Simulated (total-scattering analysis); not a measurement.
# Which pairs make the peaks of G(r)? The case of liquid MgCl₂

Liquid MgCl₂ at 1050 K, in a periodic box of 72 atoms; ab initio molecular dynamics, DFT, LDA, Gaussian and plane waves, DZVP-MOLOPT-SR basis, GTH potentials, 400 Ry, CSVR thermostat, no spin, fixed volume, run in CP2K. The density is 1.67 g/cm³. All curves are averages over 0.8 ps. Such a short run of a small cell gives bond lengths well, but not slow rearrangements or the number of rare bonds. How it was made: a classical melt of SiO2 with the elements renamed and the cell rescaled, then run at 1210 K with a minimal basis and set to 1050 K at once.

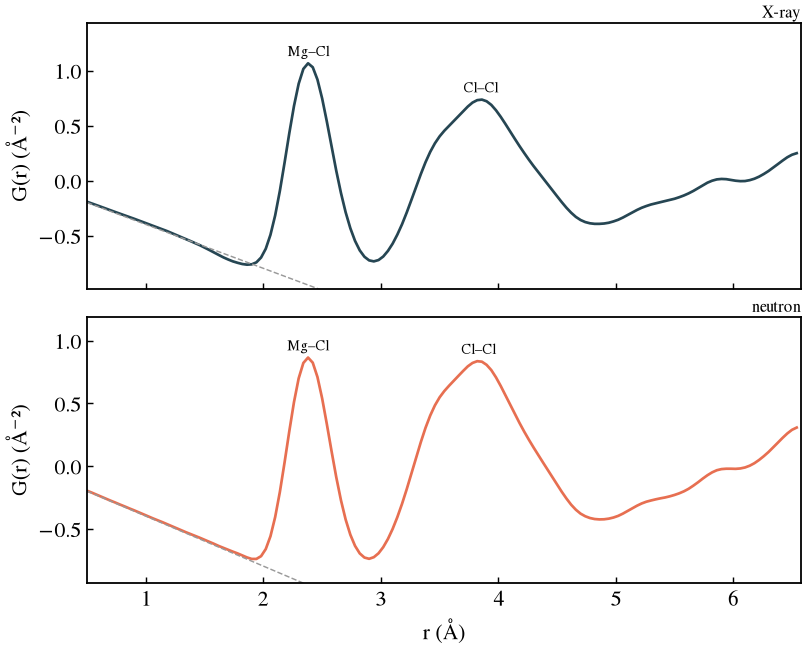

In the X-ray curve the peak at 2.38 Å comes mainly from Mg–Cl pairs and that at 3.85 Å from Cl–Cl pairs. In the neutron curve the peak at 2.38 Å comes mainly from Mg–Cl pairs and that at 3.83 Å from Cl–Cl pairs. X-rays bring out Mg–Cl (39 % of their weight at Q = 0, 34 % for neutrons), neutrons Cl–Cl (61 % against 55 %). At small r no two atoms meet, and G(r) follows −4πρ₀r (dashed) with ρ₀ = 0.0317 atoms per Å³. Measured curves are checked by that slope. The curves include the broadening of a measurement up to Q = 20 Å⁻¹ with a Lorch window.

Unless a measurement is named, the values are calculated.

Run time: 40 min on 8 MPI ranks of Arm Neoverse V2, shared host (CP2K, dynamics, LDA, MgCl2, 72 atoms, basis DZVP).
